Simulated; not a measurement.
**Molecular dynamics, with input and output: AlPH4F2 (part 1 of 5)**

The run: molecular dynamics of AlPH4F2. Method and program: RKS PBE-D4/6-31G*.

It belongs to a series of runs on one base structure; here: dynamics from the highest image of the converged band. Figures and captions count atoms from 1; the log counts them from 0 in places.

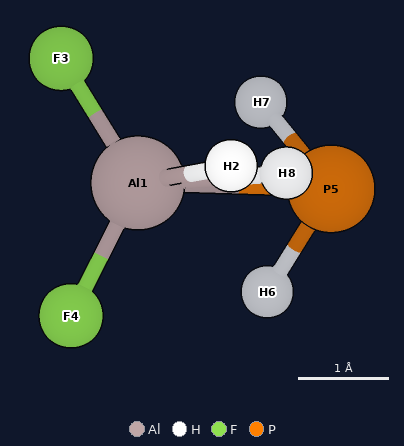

Fig. 1: The input geometry (ball-and-stick view, seen at a tilt; atoms are numbered from 1 in the order of the input). Sticks mark near contacts.

**Input file**
```yaml
crystal:
  periodic: [false, false, false]
  atoms:
    - { symbol: Al, position_ang: [0.070193, -0.407774, 0.078415] }
    - { symbol: H, position_ang: [-0.133574, 0.160054, 1.702916] }
    - { symbol: F, position_ang: [1.538132, 0.068091, -0.543832] }
    - { symbol: F, position_ang: [-1.335197, -0.233791, -0.795406] }
    - { symbol: P, position_ang: [0.210527, -2.682316, 1.17121] }
    - { symbol: H, position_ang: [-0.749599, -2.874494, 0.119516] }
    - { symbol: H, position_ang: [1.364753, -2.651782, 0.315915] }
    - { symbol: H, position_ang: [-0.017535, -0.955888, 1.707269] }
basis:
  gaussian: { orbitals: "6-31G*" }
hamiltonian:
  xc: pbe
  dispersion: d4
md:
  timestep: 0.5
  n_steps: 200
  ensemble: nve
  temperature: 300.0
  initial_velocities: maxwell_boltzmann
  seed: 5310
```

Hardware: 1 thread of AMD EPYC (Zen 5), 24 GiB of memory available, shared host.

Launched with:
```bash
dft run input.yaml --threads 1 --pin off --max-ram 2048MiB --backend cpu --events-out ev --progress --plain --runs-dir out
```

**Log**
```
Engine: dft, x86_64-unknown-linux-gnu
Functional definition: PBE
  parameter kappa = 0.804
  parameter beta = 0.06672455060314922
  exchange = pbe_x(kappa = kappa, mu = beta*pi^2/3)
  correlation = pbe_c(beta = beta)
854 factors; their error is unknown
mean field evaluation 1: about -21368.1785 eV, gradient 5.0e1 eV
mean field evaluation 2: about -21351.0016 eV, gradient 1.2e2 eV
mean field evaluation 4: about -21372.1243 eV, gradient 3.6e0 eV
mean field evaluation 8: about -21372.1309 eV, gradient 1.3e-1 eV
mean field evaluation 16: about -21372.1309 eV, gradient 2.8e-5 eV
mean field -21372.13093858 eV, -785.4113254421 hartree, gradient 2.8e-5 eV, S^2 0.000000; 0 other end points of the search recorded, 0 dependent functions left out
the calculation of the forces begins
reference -21372.13098642 eV, -785.4113272004 hartree; 25, 25 occupied and 51, 51 virtual orbitals, 854 factors
md step     0: t =     0.00 fs  T =   300.0 K  F+E_penalty+E_count = -21372.28142913 eV  E_kin = 0.232668 eV  conserved = -21372.04876114 eV  (25 SCF iters)
these checks for a lower state are left out or cut short: starts, cluster_reference, orbital_swaps, neighbouring_geometries, increment
854 factors; their error is unknown
mean field -21372.12942327 eV, -785.4112697554 hartree, gradient 9.3e-6 eV, S^2 0.000000; 0 other end points of the search recorded, 0 dependent functions left out
the calculation of the forces begins
reference -21372.12947112 eV, -785.4112715139 hartree; 25, 25 occupied and 51, 51 virtual orbitals, 854 factors
md step     1: t =     0.50 fs  T =   298.0 K  F+E_penalty+E_count = -21372.27989289 eV  E_kin = 0.231139 eV  conserved = -21372.04875421 eV  (29 SCF iters)
[... from here on the SCF iterations and repeated set-up lines of each step are left out, up to the last step ...]
md step     2: t =     1.00 fs  T =   292.3 K  F+E_penalty+E_count = -21372.27539567 eV  E_kin = 0.226666 eV  conserved = -21372.04872919 eV  (29 SCF iters)
md step     3: t =     1.50 fs  T =   283.2 K  F+E_penalty+E_count = -21372.26834467 eV  E_kin = 0.219655 eV  conserved = -21372.04868991 eV  (29 SCF iters)
md step     4: t =     2.00 fs  T =   271.7 K  F+E_penalty+E_count = -21372.25936963 eV  E_kin = 0.210726 eV  conserved = -21372.04864373 eV  (29 SCF iters)
md step     5: t =     2.50 fs  T =   258.7 K  F+E_penalty+E_count = -21372.24921662 eV  E_kin = 0.200619 eV  conserved = -21372.04859739 eV  (29 SCF iters)
md step     6: t =     3.00 fs  T =   245.1 K  F+E_penalty+E_count = -21372.23863085 eV  E_kin = 0.190072 eV  conserved = -21372.04855836 eV  (28 SCF iters)
md step     7: t =     3.50 fs  T =   231.7 K  F+E_penalty+E_count = -21372.22824418 eV  E_kin = 0.179713 eV  conserved = -21372.04853152 eV  (27 SCF iters)
md step     8: t =     4.00 fs  T =   219.2 K  F+E_penalty+E_count = -21372.21849923 eV  E_kin = 0.169981 eV  conserved = -21372.04851834 eV  (28 SCF iters)
md step     9: t =     4.50 fs  T =   207.7 K  F+E_penalty+E_count = -21372.20962434 eV  E_kin = 0.161107 eV  conserved = -21372.04851723 eV  (28 SCF iters)
md step    10: t =     5.00 fs  T =   197.5 K  F+E_penalty+E_count = -21372.20165933 eV  E_kin = 0.153136 eV  conserved = -21372.04852333 eV  (28 SCF iters)
md step    11: t =     5.50 fs  T =   188.2 K  F+E_penalty+E_count = -21372.19452439 eV  E_kin = 0.145992 eV  conserved = -21372.04853203 eV  (28 SCF iters)
md step    12: t =     6.00 fs  T =   180.0 K  F+E_penalty+E_count = -21372.18810253 eV  E_kin = 0.139565 eV  conserved = -21372.04853775 eV  (28 SCF iters)
md step    13: t =     6.50 fs  T =   172.5 K  F+E_penalty+E_count = -21372.18232189 eV  E_kin = 0.133785 eV  conserved = -21372.04853646 eV  (27 SCF iters)
md step    14: t =     7.00 fs  T =   165.9 K  F+E_penalty+E_count = -21372.17721528 eV  E_kin = 0.128688 eV  conserved = -21372.04852699 eV  (26 SCF iters)
md step    15: t =     7.50 fs  T =   160.4 K  F+E_penalty+E_count = -21372.17294613 eV  E_kin = 0.124436 eV  conserved = -21372.04850970 eV  (27 SCF iters)
md step    16: t =     8.00 fs  T =   156.4 K  F+E_penalty+E_count = -21372.16980338 eV  E_kin = 0.121316 eV  conserved = -21372.04848699 eV  (26 SCF iters)
md step    17: t =     8.50 fs  T =   154.3 K  F+E_penalty+E_count = -21372.16816526 eV  E_kin = 0.119703 eV  conserved = -21372.04846213 eV  (26 SCF iters)
md step    18: t =     9.00 fs  T =   154.7 K  F+E_penalty+E_count = -21372.16844285 eV  E_kin = 0.120003 eV  conserved = -21372.04844015 eV  (27 SCF iters)
md step    19: t =     9.50 fs  T =   158.1 K  F+E_penalty+E_count = -21372.17100751 eV  E_kin = 0.122581 eV  conserved = -21372.04842613 eV  (27 SCF iters)
md step    20: t =    10.00 fs  T =   164.6 K  F+E_penalty+E_count = -21372.17611515 eV  E_kin = 0.127692 eV  conserved = -21372.04842342 eV  (26 SCF iters)
md step    21: t =    10.50 fs  T =   174.6 K  F+E_penalty+E_count = -21372.18384316 eV  E_kin = 0.135408 eV  conserved = -21372.04843545 eV  (27 SCF iters)
md step    22: t =    11.00 fs  T =   187.7 K  F+E_penalty+E_count = -21372.19404460 eV  E_kin = 0.145582 eV  conserved = -21372.04846302 eV  (28 SCF iters)
md step    23: t =    11.50 fs  T =   203.5 K  F+E_penalty+E_count = -21372.20633824 eV  E_kin = 0.157834 eV  conserved = -21372.04850433 eV  (27 SCF iters)
md step    24: t =    12.00 fs  T =   221.2 K  F+E_penalty+E_count = -21372.22013877 eV  E_kin = 0.171584 eV  conserved = -21372.04855467 eV  (27 SCF iters)
md step    25: t =    12.50 fs  T =   240.0 K  F+E_penalty+E_count = -21372.23472968 eV  E_kin = 0.186122 eV  conserved = -21372.04860728 eV  (27 SCF iters)
md step    26: t =    13.00 fs  T =   258.8 K  F+E_penalty+E_count = -21372.24936967 eV  E_kin = 0.200716 eV  conserved = -21372.04865383 eV  (27 SCF iters)
md step    27: t =    13.50 fs  T =   276.9 K  F+E_penalty+E_count = -21372.26342030 eV  E_kin = 0.214733 eV  conserved = -21372.04868725 eV  (26 SCF iters)
md step    28: t =    14.00 fs  T =   293.7 K  F+E_penalty+E_count = -21372.27646701 eV  E_kin = 0.227767 eV  conserved = -21372.04870038 eV  (26 SCF iters)
md step    29: t =    14.50 fs  T =   309.1 K  F+E_penalty+E_count = -21372.28841922 eV  E_kin = 0.239729 eV  conserved = -21372.04869007 eV  (26 SCF iters)
md step    30: t =    15.00 fs  T =   323.5 K  F+E_penalty+E_count = -21372.29955633 eV  E_kin = 0.250900 eV  conserved = -21372.04865626 eV  (26 SCF iters)
md step    31: t =    15.50 fs  T =   337.7 K  F+E_penalty+E_count = -21372.31051271 eV  E_kin = 0.261908 eV  conserved = -21372.04860515 eV  (26 SCF iters)
md step    32: t =    16.00 fs  T =   352.8 K  F+E_penalty+E_count = -21372.32218556 eV  E_kin = 0.273640 eV  conserved = -21372.04854551 eV  (27 SCF iters)
md step    33: t =    16.50 fs  T =   370.2 K  F+E_penalty+E_count = -21372.33558783 eV  E_kin = 0.287099 eV  conserved = -21372.04848922 eV  (27 SCF iters)
md step    34: t =    17.00 fs  T =   391.0 K  F+E_penalty+E_count = -21372.35166348 eV  E_kin = 0.303216 eV  conserved = -21372.04844752 eV  (27 SCF iters)
md step    35: t =    17.50 fs  T =   416.1 K  F+E_penalty+E_count = -21372.37110872 eV  E_kin = 0.322679 eV  conserved = -21372.04842945 eV  (26 SCF iters, 3 dispersion substeps)
md step    36: t =    18.00 fs  T =   445.9 K  F+E_penalty+E_count = -21372.39423460 eV  E_kin = 0.345795 eV  conserved = -21372.04843963 eV  (26 SCF iters, 3 dispersion substeps)
md step    37: t =    18.50 fs  T =   480.2 K  F+E_penalty+E_count = -21372.42090141 eV  E_kin = 0.372425 eV  conserved = -21372.04847637 eV  (26 SCF iters, 3 dispersion substeps)
md step    38: t =    19.00 fs  T =   518.3 K  F+E_penalty+E_count = -21372.45054189 eV  E_kin = 0.402008 eV  conserved = -21372.04853378 eV  (26 SCF iters, 3 dispersion substeps)
md step    39: t =    19.50 fs  T =   559.2 K  F+E_penalty+E_count = -21372.48226142 eV  E_kin = 0.433660 eV  conserved = -21372.04860179 eV  (26 SCF iters, 3 dispersion substeps)
md step    40: t =    20.00 fs  T =   601.3 K  F+E_penalty+E_count = -21372.51499720 eV  E_kin = 0.466329 eV  conserved = -21372.04866869 eV  (27 SCF iters, 3 dispersion substeps)
md step    41: t =    20.50 fs  T =   643.4 K  F+E_penalty+E_count = -21372.54770225 eV  E_kin = 0.498978 eV  conserved = -21372.04872462 eV  (27 SCF iters, 3 dispersion substeps)
md step    42: t =    21.00 fs  T =   684.3 K  F+E_penalty+E_count = -21372.57951232 eV  E_kin = 0.530752 eV  conserved = -21372.04876036 eV  (27 SCF iters, 3 dispersion substeps)
md step    43: t =    21.50 fs  T =   723.5 K  F+E_penalty+E_count = -21372.60987495 eV  E_kin = 0.561102 eV  conserved = -21372.04877306 eV  (27 SCF iters, 3 dispersion substeps)
md step    44: t =    22.00 fs  T =   760.5 K  F+E_penalty+E_count = -21372.63860365 eV  E_kin = 0.589840 eV  conserved = -21372.04876350 eV  (27 SCF iters, 3 dispersion substeps)
md step    45: t =    22.50 fs  T =   795.7 K  F+E_penalty+E_count = -21372.66586338 eV  E_kin = 0.617126 eV  conserved = -21372.04873746 eV  (27 SCF iters, 3 dispersion substeps)
md step    46: t =    23.00 fs  T =   829.6 K  F+E_penalty+E_count = -21372.69208708 eV  E_kin = 0.643385 eV  conserved = -21372.04870221 eV  (27 SCF iters, 3 dispersion substeps)
md step    47: t =    23.50 fs  T =   862.8 K  F+E_penalty+E_count = -21372.71785386 eV  E_kin = 0.669187 eV  conserved = -21372.04866705 eV  (27 SCF iters, 3 dispersion substeps)
md step    48: t =    24.00 fs  T =   896.3 K  F+E_penalty+E_count = -21372.74374921 eV  E_kin = 0.695109 eV  conserved = -21372.04864000 eV  (27 SCF iters, 3 dispersion substeps)
md step    49: t =    24.50 fs  T =   930.4 K  F+E_penalty+E_count = -21372.77024053 eV  E_kin = 0.721614 eV  conserved = -21372.04862618 eV  (27 SCF iters, 3 dispersion substeps)
md step    50: t =    25.00 fs  T =   965.7 K  F+E_penalty+E_count = -21372.79758977 eV  E_kin = 0.748961 eV  conserved = -21372.04862889 eV  (27 SCF iters, 3 dispersion substeps)
md step    51: t =    25.50 fs  T =  1002.1 K  F+E_penalty+E_count = -21372.82580754 eV  E_kin = 0.777160 eV  conserved = -21372.04864755 eV  (26 SCF iters, 3 dispersion substeps)
md step    52: t =    26.00 fs  T =  1039.2 K  F+E_penalty+E_count = -21372.85465544 eV  E_kin = 0.805975 eV  conserved = -21372.04868002 eV  (26 SCF iters, 3 dispersion substeps)
md step    53: t =    26.50 fs  T =  1076.6 K  F+E_penalty+E_count = -21372.88367993 eV  E_kin = 0.834958 eV  conserved = -21372.04872195 eV  (27 SCF iters, 3 dispersion substeps)
md step    54: t =    27.00 fs  T =  1113.4 K  F+E_penalty+E_count = -21372.91227018 eV  E_kin = 0.863500 eV  conserved = -21372.04876969 eV  (27 SCF iters, 3 dispersion substeps)
md step    55: t =    27.50 fs  T =  1148.7 K  F+E_penalty+E_count = -21372.93971907 eV  E_kin = 0.890900 eV  conserved = -21372.04881926 eV  (27 SCF iters, 3 dispersion substeps)
md step    56: t =    28.00 fs  T =  1181.6 K  F+E_penalty+E_count = -21372.96528393 eV  E_kin = 0.916416 eV  conserved = -21372.04886746 eV  (27 SCF iters, 3 dispersion substeps)
md step    57: t =    28.50 fs  T =  1211.2 K  F+E_penalty+E_count = -21372.98823887 eV  E_kin = 0.939327 eV  conserved = -21372.04891164 eV  (27 SCF iters, 3 dispersion substeps)
md step    58: t =    29.00 fs  T =  1236.5 K  F+E_penalty+E_count = -21373.00791965 eV  E_kin = 0.958970 eV  conserved = -21372.04894933 eV  (27 SCF iters, 3 dispersion substeps)
md step    59: t =    29.50 fs  T =  1256.9 K  F+E_penalty+E_count = -21373.02376311 eV  E_kin = 0.974785 eV  conserved = -21372.04897811 eV  (26 SCF iters, 3 dispersion substeps)
md step    60: t =    30.00 fs  T =  1271.8 K  F+E_penalty+E_count = -21373.03534447 eV  E_kin = 0.986349 eV  conserved = -21372.04899593 eV  (26 SCF iters, 3 dispersion substeps)
md step    61: t =    30.50 fs  T =  1280.9 K  F+E_penalty+E_count = -21373.04241389 eV  E_kin = 0.993413 eV  conserved = -21372.04900061 eV  (28 SCF iters, 3 dispersion substeps)
md step    62: t =    31.00 fs  T =  1284.2 K  F+E_penalty+E_count = -21373.04493505 eV  E_kin = 0.995946 eV  conserved = -21372.04898934 eV  (28 SCF iters, 3 dispersion substeps)
md step    63: t =    31.50 fs  T =  1281.9 K  F+E_penalty+E_count = -21373.04312498 eV  E_kin = 0.994164 eV  conserved = -21372.04896050 eV  (27 SCF iters, 3 dispersion substeps)
md step    64: t =    32.00 fs  T =  1274.7 K  F+E_penalty+E_count = -21373.03748119 eV  E_kin = 0.988568 eV  conserved = -21372.04891299 eV  (28 SCF iters, 3 dispersion substeps)
md step    65: t =    32.50 fs  T =  1263.5 K  F+E_penalty+E_count = -21373.02878903 eV  E_kin = 0.979940 eV  conserved = -21372.04884923 eV  (27 SCF iters, 3 dispersion substeps)
md step    66: t =    33.00 fs  T =  1249.8 K  F+E_penalty+E_count = -21373.01808797 eV  E_kin = 0.969315 eV  conserved = -21372.04877311 eV  (27 SCF iters, 3 dispersion substeps)
md step    67: t =    33.50 fs  T =  1235.1 K  F+E_penalty+E_count = -21373.00660101 eV  E_kin = 0.957909 eV  conserved = -21372.04869201 eV  (27 SCF iters, 3 dispersion substeps)
md step    68: t =    34.00 fs  T =  1221.1 K  F+E_penalty+E_count = -21372.99562443 eV  E_kin = 0.947010 eV  conserved = -21372.04861444 eV  (28 SCF iters, 3 dispersion substeps)
md step    69: t =    34.50 fs  T =  1209.3 K  F+E_penalty+E_count = -21372.98639941 eV  E_kin = 0.937852 eV  conserved = -21372.04854731 eV  (27 SCF iters, 3 dispersion substeps)
md step    70: t =    35.00 fs  T =  1201.1 K  F+E_penalty+E_count = -21372.97999325 eV  E_kin = 0.931496 eV  conserved = -21372.04849744 eV  (26 SCF iters, 3 dispersion substeps)
md step    71: t =    35.50 fs  T =  1197.5 K  F+E_penalty+E_count = -21372.97720340 eV  E_kin = 0.928736 eV  conserved = -21372.04846781 eV  (27 SCF iters, 3 dispersion substeps)
md step    72: t =    36.00 fs  T =  1199.2 K  F+E_penalty+E_count = -21372.97850849 eV  E_kin = 0.930050 eV  conserved = -21372.04845867 eV  (28 SCF iters, 3 dispersion substeps)
md step    73: t =    36.50 fs  T =  1206.3 K  F+E_penalty+E_count = -21372.98406379 eV  E_kin = 0.935596 eV  conserved = -21372.04846826 eV  (28 SCF iters, 3 dispersion substeps)
md step    74: t =    37.00 fs  T =  1218.8 K  F+E_penalty+E_count = -21372.99373324 eV  E_kin = 0.945241 eV  conserved = -21372.04849258 eV  (28 SCF iters, 3 dispersion substeps)
md step    75: t =    37.50 fs  T =  1236.0 K  F+E_penalty+E_count = -21373.00714738 eV  E_kin = 0.958620 eV  conserved = -21372.04852741 eV  (28 SCF iters, 3 dispersion substeps)
md step    76: t =    38.00 fs  T =  1257.4 K  F+E_penalty+E_count = -21373.02376864 eV  E_kin = 0.975200 eV  conserved = -21372.04856907 eV  (29 SCF iters, 3 dispersion substeps)
md step    77: t =    38.50 fs  T =  1282.1 K  F+E_penalty+E_count = -21373.04295218 eV  E_kin = 0.994338 eV  conserved = -21372.04861425 eV  (29 SCF iters, 3 dispersion substeps)
md step    78: t =    39.00 fs  T =  1309.2 K  F+E_penalty+E_count = -21373.06399692 eV  E_kin = 1.015337 eV  conserved = -21372.04866016 eV  (27 SCF iters, 3 dispersion substeps)
md step    79: t =    39.50 fs  T =  1337.7 K  F+E_penalty+E_count = -21373.08618597 eV  E_kin = 1.037480 eV  conserved = -21372.04870577 eV  (29 SCF iters, 3 dispersion substeps)
md step    80: t =    40.00 fs  T =  1366.8 K  F+E_penalty+E_count = -21373.10881342 eV  E_kin = 1.060064 eV  conserved = -21372.04874896 eV  (29 SCF iters, 3 dispersion substeps)
md step    81: t =    40.50 fs  T =  1395.7 K  F+E_penalty+E_count = -21373.13121037 eV  E_kin = 1.082422 eV  conserved = -21372.04878847 eV  (29 SCF iters, 3 dispersion substeps)
md step    82: t =    41.00 fs  T =  1423.4 K  F+E_penalty+E_count = -21373.15276520 eV  E_kin = 1.103942 eV  conserved = -21372.04882293 eV  (27 SCF iters, 3 dispersion substeps)
md step    83: t =    41.50 fs  T =  1449.4 K  F+E_penalty+E_count = -21373.17294322 eV  E_kin = 1.124092 eV  conserved = -21372.04885083 eV  (28 SCF iters, 3 dispersion substeps)
md step    84: t =    42.00 fs  T =  1473.0 K  F+E_penalty+E_count = -21373.19130419 eV  E_kin = 1.142433 eV  conserved = -21372.04887134 eV  (27 SCF iters, 3 dispersion substeps)
md step    85: t =    42.50 fs  T =  1493.9 K  F+E_penalty+E_count = -21373.20751311 eV  E_kin = 1.158629 eV  conserved = -21372.04888418 eV  (28 SCF iters, 3 dispersion substeps)
md step    86: t =    43.00 fs  T =  1511.7 K  F+E_penalty+E_count = -21373.22134215 eV  E_kin = 1.172453 eV  conserved = -21372.04888964 eV  (27 SCF iters, 3 dispersion substeps)
md step    87: t =    43.50 fs  T =  1526.3 K  F+E_penalty+E_count = -21373.23266208 eV  E_kin = 1.183773 eV  conserved = -21372.04888892 eV  (27 SCF iters, 3 dispersion substeps)
md step    88: t =    44.00 fs  T =  1537.6 K  F+E_penalty+E_count = -21373.24142323 eV  E_kin = 1.192540 eV  conserved = -21372.04888351 eV  (28 SCF iters, 3 dispersion substeps)
md step    89: t =    44.50 fs  T =  1545.7 K  F+E_penalty+E_count = -21373.24763179 eV  E_kin = 1.198757 eV  conserved = -21372.04887488 eV  (28 SCF iters, 3 dispersion substeps)
md step    90: t =    45.00 fs  T =  1550.4 K  F+E_penalty+E_count = -21373.25132818 eV  E_kin = 1.202464 eV  conserved = -21372.04886415 eV  (28 SCF iters, 3 dispersion substeps)
md step    91: t =    45.50 fs  T =  1552.1 K  F+E_penalty+E_count = -21373.25257355 eV  E_kin = 1.203722 eV  conserved = -21372.04885155 eV  (28 SCF iters, 3 dispersion substeps)
md step    92: t =    46.00 fs  T =  1550.6 K  F+E_penalty+E_count = -21373.25144830 eV  E_kin = 1.202612 eV  conserved = -21372.04883675 eV  (27 SCF iters, 3 dispersion substeps)
md step    93: t =    46.50 fs  T =  1546.3 K  F+E_penalty+E_count = -21373.24805934 eV  E_kin = 1.199240 eV  conserved = -21372.04881954 eV  (27 SCF iters, 3 dispersion substeps)
md step    94: t =    47.00 fs  T =  1539.2 K  F+E_penalty+E_count = -21373.24254704 eV  E_kin = 1.193747 eV  conserved = -21372.04880015 eV  (28 SCF iters, 3 dispersion substeps)
md step    95: t =    47.50 fs  T =  1529.6 K  F+E_penalty+E_count = -21373.23508429 eV  E_kin = 1.186304 eV  conserved = -21372.04878064 eV  (27 SCF iters, 3 dispersion substeps)
md step    96: t =    48.00 fs  T =  1517.7 K  F+E_penalty+E_count = -21373.22585949 eV  E_kin = 1.177097 eV  conserved = -21372.04876290 eV  (27 SCF iters, 3 dispersion substeps)
md step    97: t =    48.50 fs  T =  1503.8 K  F+E_penalty+E_count = -21373.21505416 eV  E_kin = 1.166306 eV  conserved = -21372.04874855 eV  (27 SCF iters, 3 dispersion substeps)
md step    98: t =    49.00 fs  T =  1488.1 K  F+E_penalty+E_count = -21373.20282712 eV  E_kin = 1.154090 eV  conserved = -21372.04873709 eV  (26 SCF iters, 3 dispersion substeps)
md step    99: t =    49.50 fs  T =  1470.7 K  F+E_penalty+E_count = -21373.18932698 eV  E_kin = 1.140601 eV  conserved = -21372.04872559 eV  (27 SCF iters, 3 dispersion substeps)
md step   100: t =    50.00 fs  T =  1451.9 K  F+E_penalty+E_count = -21373.17474097 eV  E_kin = 1.126032 eV  conserved = -21372.04870862 eV  (27 SCF iters, 3 dispersion substeps)
md step   101: t =    50.50 fs  T =  1432.1 K  F+E_penalty+E_count = -21373.15937263 eV  E_kin = 1.110691 eV  conserved = -21372.04868128 eV  (27 SCF iters, 3 dispersion substeps)
md step   102: t =    51.00 fs  T =  1412.0 K  F+E_penalty+E_count = -21373.14371375 eV  E_kin = 1.095073 eV  conserved = -21372.04864038 eV  (28 SCF iters, 3 dispersion substeps)
md step   103: t =    51.50 fs  T =  1392.4 K  F+E_penalty+E_count = -21373.12847726 eV  E_kin = 1.079889 eV  conserved = -21372.04858867 eV  (28 SCF iters, 3 dispersion substeps)
md step   104: t =    52.00 fs  T =  1374.5 K  F+E_penalty+E_count = -21373.11455198 eV  E_kin = 1.066019 eV  conserved = -21372.04853306 eV  (28 SCF iters, 3 dispersion substeps)
md step   105: t =    52.50 fs  T =  1359.5 K  F+E_penalty+E_count = -21373.10288161 eV  E_kin = 1.054397 eV  conserved = -21372.04848490 eV  (28 SCF iters, 3 dispersion substeps)
md step   106: t =    53.00 fs  T =  1348.5 K  F+E_penalty+E_count = -21373.09428589 eV  E_kin = 1.045830 eV  conserved = -21372.04845636 eV  (27 SCF iters, 3 dispersion substeps)
md step   107: t =    53.50 fs  T =  1342.0 K  F+E_penalty+E_count = -21373.08927412 eV  E_kin = 1.040818 eV  conserved = -21372.04845619 eV  (27 SCF iters, 3 dispersion substeps)
md step   108: t =    54.00 fs  T =  1340.2 K  F+E_penalty+E_count = -21373.08790707 eV  E_kin = 1.039419 eV  conserved = -21372.04848761 eV  (28 SCF iters, 3 dispersion substeps)
```

The PBE-D4/6-31G* dynamics run behind this (8 atoms in its input) took 2.9 min of wall time on one thread of AMD EPYC 9B45 (Zen 5). The machine was shared, so the time is rough. The program was a development build.
